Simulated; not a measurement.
## CH3 on Al(100), bridge start, 2x2 cell: work function, bands and core levels

Aim: how the adsorbate changes the work function, the valence spectrum and the core levels in CH3 on Al(100), bridge start, 2x2 cell.

Program: an electronic-structure code. Level of theory: DFT, PBE, plane-wave PAW, default files, scalar-relativistic. Results are calculated unless marked as measured.

**1. Set-up**

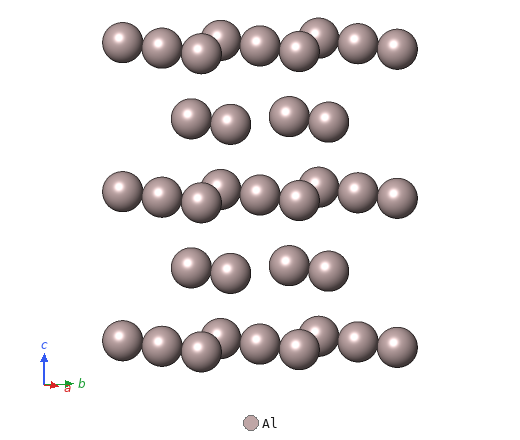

Start, viewed from the side, with the c axis up; aluminium light grey. 2×2×1 cells are drawn. Some periodic images of atoms are drawn too.

The cell holds 5 atoms: 5 Al. Its edges and angles: a = 2.857 Å, b = 2.857 Å, c = 23.080 Å, α = 90.0°, β = 90.0°, γ = 90.0°. It derives from Al. Vacuum lies along c.

**2. The clean face**

The clean face is the reference for what the added atoms change.

input.yaml

```yaml
crystal:
  lattice:
    - [2.856711396, 0.0, 0.0]
    - [0.0, 2.856711396, 0.0]
    - [0.0, 0.0, 23.08]
  atoms:
    - { symbol: Al, position: [0.0, 0.0, 0.675043328] }
    - { symbol: Al, position: [0.5, 0.5, 0.587521664] }
    - { symbol: Al, position: [0.0, 0.0, 0.5] }
    - { symbol: Al, position: [0.5, 0.5, 0.412478336] }
    - { symbol: Al, position: [0.0, 0.0, 0.324956672] }
kpoints:
  mp_grid: { grid: [14, 14, 1] }
scf:
  occupations: { method: fermi_dirac, width: 0.05 }
  n_extra_bands: 12
hamiltonian:
  xc: pbe
  pseudopotentials: { kind: paw }
output:
  forces: true
  write_potential: true
  volumetric_format: []
  dos:
    projected: true
    de: 0.05
    e_range: [-30, 12]
    method: { smearing: { sigma: 0.1, scheme: gaussian } }
efield:
  axis: 3
  dipole_correction: true
relax:
  f_tol: 0.03
  max_steps: 50
  constraints: [{ sites: [2, 3, 4] }]
```

The run is started by

```console
dft run input.yaml --threads 4 --pin off --max-ram 12288MiB --backend cpu --events-out ev --progress --plain --runs-dir out
```

Numbers of over 12 decimals in the logs are rounded to 6 here.

Log:

```text
scf.n_extra_bands = 12 over 8 filled bands (N_el = 15.0): the run solves 20 bands
Engine: dft, aarch64-unknown-linux-gnu
Pseudopotentials: kind: paw
Pseudopotential: Al, paw, valence charge 3, recommended cutoff 420 eV (normal), Al.paw
Functional definition: PBE
  parameter kappa = 0.804
  parameter beta = 0.066725
  exchange = pbe_x(kappa = kappa, mu = beta*pi^2/3)
  correlation = pbe_c(beta = beta)
Crystal: 5 atoms, lattice volume = 188.351 Å³
Basis set: ecut = 420 eV, 3697 PW (Γ), exchange–correlation on 40×40×320 points (8 copies of the dense FFT grid, shifted against one another)
Bands: 20, of which v1, the nominal top of the filled ones, is band 8 counted from 1 (7 counted from 0)
Symmetry: 8 space group operations
k-points: 36 of 196
Non-local potential: Al, projectors of the file, l = 0: 2, l = 1: 2, l = 2: 1
PAW form: soft (Blöchl's): semilocal exchange-correlation on the pseudo side does not see the compensation charge
PAW one-centre angular grid: Al, 110 points (default); XC on 64 Gauss nodes
Initial density: superposition of atomic densities (neutral atoms: chi_scale 0, normalization atom), corrected by the library's trained network
Initial wavefunctions: pseudopotential atomic-orbital guess
Functional: x = pbe(κ = 0.804, μ = 0.219515), c = pbe(β = 0.066725)
SCF iter   1: F=—  HF=-2686.563468 eV  |F-HF|=—  |Δ(HF+E_count)|=         —  Δρ=1.00e-3  dr2=5.78e-3  ethr=1.77e-3  p=-0.000 e·Å  D=-1.46e-14 V/Å  ΔV_dip=0.00 eV  dr2_dipole=6.12e-7  V_vac-E_F(+/−)=4.17/4.17 eV  ⟨swp⟩=9.0  Hψ=5499  notcnv=0  defer=48
efield: sawtooth ramp at fractional position 0.9500 (placed from the atoms, in the widest stretch of the axis that holds none; the zero of the levels goes with the place), width 0.1000; the density the first Hamiltonian is built on has a dipole p = -0.000 e·Å; the dipole correction subtracts the counter field D = -1.46e-14 V/Å, which shifts the + side's vacuum level by +0.00 eV against the − side's; the planar-averaged density in the ramp window peaks in size at 1.2e-4 e/Å³
preconditioner: auto → LDOS  [metal: Δε(μ)=0.010 eV  Ē_g=8.641 eV  σ=0.050 eV  W_gap=0.05  n_scr=12 (ndim 8)  ℏωp=10.5 eV  f_vac=0.443  D(μ)=3.04/eV (n_scr^D=12)  β→1.0]
SCF iter   2: F=—  HF=-2686.563273 eV  |F-HF|=—  |Δ(HF+E_count)|=   1.95e-4  Δρ=3.86e-4  dr2=6.46e-4  ethr=3.85e-5  p=-0.000 e·Å  D=-7.08e-7 V/Å  ΔV_dip=0.00 eV  dr2_dipole=4.81e-7  V_vac-E_F(+/−)=4.29/4.29 eV  ⟨swp⟩=2.9  Hψ=1506  notcnv=0  defer=140
SCF iter   3: F=—  HF=-2686.563384 eV  |F-HF|=—  |Δ(HF+E_count)|=   1.11e-4  Δρ=1.05e-4  dr2=1.30e-4  ethr=4.31e-6  p=-0.000 e·Å  D=-2.58e-6 V/Å  ΔV_dip=0.00 eV  dr2_dipole=2.83e-8  V_vac-E_F(+/−)=4.29/4.29 eV  ⟨swp⟩=2.5  Hψ=892  notcnv=0  defer=140
iter 4 did not close the SCF: its close was put off for the readings that it lacked (scf_convergence_deferred on its scf_iter line)
SCF iter   4: F=-2686.563384 eV  HF=-2686.563380 eV  |F-HF|=4.02e-6  |Δ(HF+E_count)|=   3.75e-6  Δρ=3.29e-5  dr2=3.48e-6  ethr=8.69e-7  p=0.000 e·Å  D=7.74e-7 V/Å  ΔV_dip=-0.00 eV  dr2_dipole=1.32e-9  V_vac-E_F(+/−)=4.28/4.28 eV  ⟨swp⟩=2.3  Hψ=771  notcnv=0  defer=139
iter 5 did not close the SCF: its close was put off for the readings that it lacked (scf_convergence_deferred on its scf_iter line)
SCF iter   5: F=-2686.563385 eV  HF=-2686.563385 eV  |F-HF|=2.34e-7  |Δ(HF+E_count)|=   4.92e-6  Δρ=6.50e-6  dr2=1.37e-7  ethr=2.32e-8  p=0.000 e·Å  D=6.46e-8 V/Å  ΔV_dip=-0.00 eV  dr2_dipole=1.14e-10  V_vac-E_F(+/−)=4.28/4.28 eV  ⟨swp⟩=2.5  Hψ=993  notcnv=0  defer=139
SCF iter   6: F=-2686.563385 eV  HF=-2686.563385 eV  |F-HF|=5.95e-9  |Δ(HF+E_count)|=   2.63e-7  Δρ=1.50e-6  dr2=1.34e-8  ethr=9.15e-10  p=0.000 e·Å  D=3.14e-7 V/Å  ΔV_dip=-0.00 eV  dr2_dipole=5.69e-11  V_vac-E_F(+/−)=4.28/4.28 eV  ⟨swp⟩=13.4  Hψ=5200  notcnv=0
SCF 1 converged in 6 iterations: F = -2686.563385 eV  dr2 = 1.34e-8
  greatest PAW one-centre occupation: 0.476 electrons in one spin orbital (limit 2), on the Al atom at site 4 (counted from 0), in its partial waves of l = 0
relax step   1: F+E_penalty+E_count = -2686.56338523 eV  Δ(F+E_penalty+E_count) = +0.000e0 eV  max|allowed force component| = 7.741e-2 eV/Å  Δτ_max = 0.0000 Å  (6 SCF iters, dr2 threshold 2.25e-5 eV, accepted)
Initial density: handed on by an earlier stage of this run
Initial wavefunctions: those handed on with the density
iter 1 solved again at ethr=1.84e-4 eV; its pass at ethr=3.10e-3 eV (dr2=2.76e-2 eV) is discarded
SCF iter   1: F=—  HF=-2686.567429 eV  |F-HF|=—  |Δ(HF+E_count)|=         —  Δρ=9.74e-4  dr2=2.57e-2  ethr=1.84e-4  p=0.000 e·Å  D=3.10e-7 V/Å  ΔV_dip=-0.00 eV  dr2_dipole=6.62e-5  V_vac-E_F(+/−)=4.27/4.27 eV  ⟨swp⟩=2.0  Hψ=3077  notcnv=0  defer=165
efield: sawtooth ramp at fractional position 0.9500 (handed on by an earlier solve), width 0.1000; the density the first Hamiltonian is built on has a dipole p = 0.000 e·Å; the dipole correction subtracts the counter field D = 3.10e-7 V/Å, which shifts the + side's vacuum level by -0.00 eV against the − side's; the planar-averaged density in the ramp window peaks in size at 1.2e-6 e/Å³
preconditioner: auto → LDOS  [metal: Δε(μ)=0.017 eV  Ē_g=8.573 eV  σ=0.050 eV  W_gap=0.08  n_scr=12 (ndim 8)  ℏωp=10.5 eV  f_vac=0.437  D(μ)=3.34/eV (n_scr^D=12)  β→1.0]
SCF iter   2: F=—  HF=-2686.565454 eV  |F-HF|=—  |Δ(HF+E_count)|=   1.98e-3  Δρ=3.57e-4  dr2=1.93e-3  ethr=1.71e-4  p=0.000 e·Å  D=4.79e-4 V/Å  ΔV_dip=-0.01 eV  dr2_dipole=1.66e-4  V_vac-E_F(+/−)=4.28/4.29 eV  ⟨swp⟩=1.7  Hψ=616  notcnv=0  defer=165
SCF iter   3: F=—  HF=-2686.565228 eV  |F-HF|=—  |Δ(HF+E_count)|=   2.25e-4  Δρ=1.48e-4  dr2=2.77e-4  ethr=1.29e-5  p=0.001 e·Å  D=7.01e-4 V/Å  ΔV_dip=-0.02 eV  dr2_dipole=1.55e-5  V_vac-E_F(+/−)=4.27/4.29 eV  ⟨swp⟩=2.0  Hψ=888  notcnv=0  defer=165
SCF iter   4: F=—  HF=-2686.565211 eV  |F-HF|=—  |Δ(HF+E_count)|=   1.75e-5  Δρ=2.12e-5  dr2=3.01e-6  ethr=1.85e-6  p=0.001 e·Å  D=6.05e-4 V/Å  ΔV_dip=-0.01 eV  dr2_dipole=4.41e-8  V_vac-E_F(+/−)=4.27/4.29 eV  ⟨swp⟩=1.6  Hψ=613  notcnv=0  defer=165
SCF iter   5: F=—  HF=-2686.565542 eV  |F-HF|=—  |Δ(HF+E_count)|=   3.31e-4  Δρ=7.79e-6  dr2=4.04e-7  ethr=2.01e-8  p=0.001 e·Å  D=6.04e-4 V/Å  ΔV_dip=-0.01 eV  dr2_dipole=4.14e-8  V_vac-E_F(+/−)=4.27/4.29 eV  ⟨swp⟩=2.1  Hψ=932  notcnv=0  defer=165
SCF iter   6: F=-2686.565542 eV  HF=-2686.565542 eV  |F-HF|=7.24e-9  |Δ(HF+E_count)|=   1.49e-8  Δρ=1.95e-6  dr2=2.69e-8  ethr=6.67e-10  p=0.001 e·Å  D=6.12e-4 V/Å  ΔV_dip=-0.01 eV  dr2_dipole=1.06e-8  V_vac-E_F(+/−)=4.27/4.29 eV  ⟨swp⟩=15.1  Hψ=4861  notcnv=0
SCF 2 converged in 6 iterations: F = -2686.565542 eV  dr2 = 2.69e-8
  greatest PAW one-centre occupation: 0.477 electrons in one spin orbital (limit 2), on the Al atom at site 0 (counted from 0), in its partial waves of l = 0
relax step   2: F+E_penalty+E_count = -2686.56554158 eV  Δ(F+E_penalty+E_count) = -2.156e-3 eV  max|allowed force component| = 2.182e-2 eV/Å  Δτ_max = 0.0635 Å  (6 SCF iters, accepted)
NSCF: frozen V_eff on 36 k-points
the band table was solved once a step of the walk had ended and its energy, with any forces and stress, was formed, with the checks that follow a solve (6160 applications of the Hamiltonian). They found nothing against the state; the energy, forces and stress were not computed again (output.eigenvalues in the input reference)
WARN: The input density's exchange-correlation potential varies sharply where the density is thin. Do not read a vacuum level from v_tot or v_xc, or from such a field of the output density. On a cell that repeats whose density bears no net charge and no dipole along the vacuum's axis use v_es (v_loc + v_h of the components); under efield.dipole_correction with no amplitude use v_es + v_field, which holds any external [...]
SCF converged after 6 iterations
Free energy (F): -2686.565542 eV
Harris-Foulkes:  -2686.565542 eV  (|F-HF|=7.24e-9)
Internal energy: -2686.540505 eV  (E = F + TS)
E sigma→0 (E₀):  -2686.553023 eV
Entropy (-TS):   -0.025036 eV (-5.007 meV/atom)
Fermi energy:    1.121737 eV
Dipole field:    D = 0.000755 V/Å  (p = 0.000786 e·Å, saw-weighted, corrected)
Work function:   Φ+ = 4.2723 eV   Φ− = 4.2897 eV
Levels:          The Fermi level and band energies are counted from a zero that moves with the ramp; work functions are not
--- Per-component energies (eV) ---
  E_band       = -44.783108
  E_kinetic    = 108.490489
  E_local      = -2947.065158  (includes V_loc(G=0)·N_el)
  E_nonlocal   = 52.319272
  E_hartree    = 1450.174429
  E_xc         = -195.653782
  E_vxc        = -140.717444  (∫ρ·V_xc dr)
  E_paw        = -2336.479909  (= ΣΔE_a)
  E_vpaw       = -18.155421  (= ΣTr[D̂ρ^β])
  E_aug_tail   = -0.000011  (compensation charges beyond the density's cutoff)
  E_efield     = 0.000000  (sawtooth field / dipole correction)
  E_vefield    = -0.000208  (∫n·V_field dr)
  E_ewald      = 1181.674165
  E_smearing   = -0.025036  (= −TS)
  E_closure    = -0.000000  (closes the sum)
  Σ components = -2686.565542   (vs F -2686.565542, Δ=0.00e0)
--- Forces (eV/Å), atoms counted from 1 ---
  atom   1  Al    -0.00000000     0.00000000    -0.01418725
  atom   2  Al     0.00000000    -0.00000000     0.02182270
  atom   3  Al     0.00000000     0.00000000     0.08292747
  atom   4  Al    -0.00000000    -0.00000000    -0.00649635
  atom   5  Al    -0.00000000    -0.00000000    -0.08409900
  max |Σ_I F_I| component: 3.24e-5 eV/Å
--- Band table (eV; the first three rows and the last of 36) ---
  k-point 0: bands = [... 4 lower, -2.8504, -0.9852, 2.0760, 4.1664, 5.0401, 6.1710, 6.3111, 6.7111, ... 8 higher]
  k-point 1: bands = [... 4 lower, -2.7607, -0.8995, 2.1603, 4.2520, 5.0173, 5.1425, 5.8641, 6.2814, ... 8 higher]
  k-point 2: bands = [... 4 lower, -2.4922, -0.6429, 2.3760, 3.0957, 3.8695, 4.5609, 5.2711, 5.4119, ... 8 higher]
  k-point 35: bands = [... 4 lower, -0.1533, -0.0682, 0.6085, 0.7750, 0.7750, 1.0606, 2.1221, 2.4564, ... 8 higher]
--- Relaxed structure (2 steps of the walk, 2 accepted, 0 SCFs on fresh bases) ---
  F+E_penalty+E_count = -2686.56554158 eV   max|allowed force component| = 2.182e-2 eV/Å
  atoms:
    - { symbol: Al, position: [4.3180437505245866e-18, 0.0, 0.677794] }
    - { symbol: Al, position: [0.5, 0.5, 0.588761] }
    - { symbol: Al, position: [0.0, 0.0, 0.500000] }
    - { symbol: Al, position: [0.5, 0.5, 0.412478] }
    - { symbol: Al, position: [0.0, 0.0, 0.324957] }
```

The job ended after 6.7 s (4 threads of Arm Neoverse V1, shared host; peak memory 0.46 GiB; 25 s of CPU time).

The steps of the relaxation:

```tsv
step	energy less that of the first step (eV)	largest force component (eV/Å)
1	0.0000	0.0774
2	-0.0022	0.0218
```

Forces are held to the 8 operations that the run works with; a distortion that breaks them can't arise in this run.

The atoms that moved most (Å):

```tsv
atom	dx	dy	dz	length
Al1	0.000	0.000	0.063	0.063
Al2	0.000	0.000	0.029	0.029
```

The relaxed structure:

```cif
data_structure
_symmetry_space_group_name_H-M 'P 1'
_symmetry_Int_Tables_number 1
_cell_length_a 2.8567
_cell_length_b 2.8567
_cell_length_c 23.0800
_cell_angle_alpha 90.000
_cell_angle_beta 90.000
_cell_angle_gamma 90.000
_cell_volume 188.35
loop_
_atom_site_label
_atom_site_type_symbol
_atom_site_fract_x
_atom_site_fract_y
_atom_site_fract_z
_atom_site_occupancy
Al1 Al 0.00000 0.00000 0.67779 1
Al2 Al 0.50000 0.50000 0.58876 1
Al3 Al 0.00000 0.00000 0.50000 1
Al4 Al 0.50000 0.50000 0.41248 1
Al5 Al 0.00000 0.00000 0.32496 1
```

This step gave:

- free energy: -2686.5655 eV
- energy at zero smearing: -2686.5530 eV
- smearing term TS: 0.02504 eV
- Fermi energy: 1.122 eV
- symmetry operations: 8
- zero of energy: Fermi level
- share of occupied states in no projected shell: 0.015 of the occupied states in the window
- DOS at the Fermi level: 3.269 states/eV/cell
- work function, upper face: 4.274 eV
- work function, lower face: 4.288 eV

The planar mean, electrostatic potential oscillates, so the rows of the table below give means over windows of 2.02 Å about each position, cut where the curve ends. Its maxima inside the range that stand out by 2 % of the span (Å: eV): 8.5: -2.07, 10.5: -2.07, 12.5: -1.86, 14.6: -1.86. Its minima: 7.5: -5.87, 9.5: -6.07, 11.5: -6.08, 13.6: -6.05, 15.6: -5.87.

From the Fermi level. The planar mean, electrostatic potential by z; means over each step:

```tsv
z (Å)	planar mean, electrostatic potential (eV)
1.01	4.29
3.03	4.29
5.05	4.03
7.07	-3.08
9.09	-4.63
11.11	-4.64
13.13	-4.53
15.15	-4.38
17.17	2.00
19.19	4.26
21.21	4.27
```

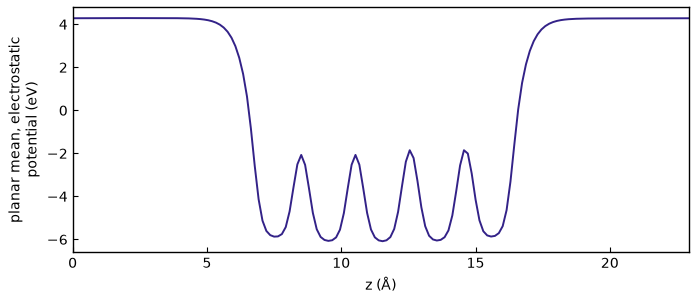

Planar mean, electrostatic potential, plotted against z.

Recipe: projected DOS times atomic cross section and asymmetry factor (linear light, 30° from the polarisation), occupied states only, Fermi edge at 20 K, a Lorentzian width of 0.1 eV growing by 0.08 eV per eV of binding energy, and a resolution of 0.2 eV. Each atom is damped by exp[−depth/(λ cos θ)], θ = 60° from the normal, λ from the universal curve. Curves are cut 10 eV under the photon energy, above any shell that the free atom's threshold puts out of reach, or at the lower edge of the window: 11.2 eV at 21.2 eV, 12.5 eV at 100 eV, 12.5 eV at 400 eV, 12.5 eV at 1486.7 eV and 12.5 eV at 8047.8 eV. Matrix elements of the solid and inelastic losses aren't modelled, nor non-dipole terms, which matter above 3 keV.

Share of each shell in the spectrum's area (%), by photon energy:

```tsv
shell	21.2 eV	100 eV	400 eV	1486.7 eV	8047.8 eV
Al 3s	75.0	44.3	62.8	86.3	97.6
Al 3p	25.0	55.7	37.2	13.7	2.4
```

At the Fermi level the DOS is 3.27 states/eV a cell, and on the broadened curves Al 3p holds 72 % of the total there.

(Part 1 of 4 ends here.)

[Logs are printed without paths, hosts, clocks, repeated set-up lines and the standing remarks that a program may print on its own settings, such as how far it seeks lower states.]

[Hosts, paths, dates, database ids (printed as entryN), source tags and the programs' standing remarks are cut or masked in the printed files.]

[Maps of the electrostatic potential energy from the program leave out the sawtooth potential of an applied field or a dipole correction, so their vacuum need not be flat; work functions include it.]
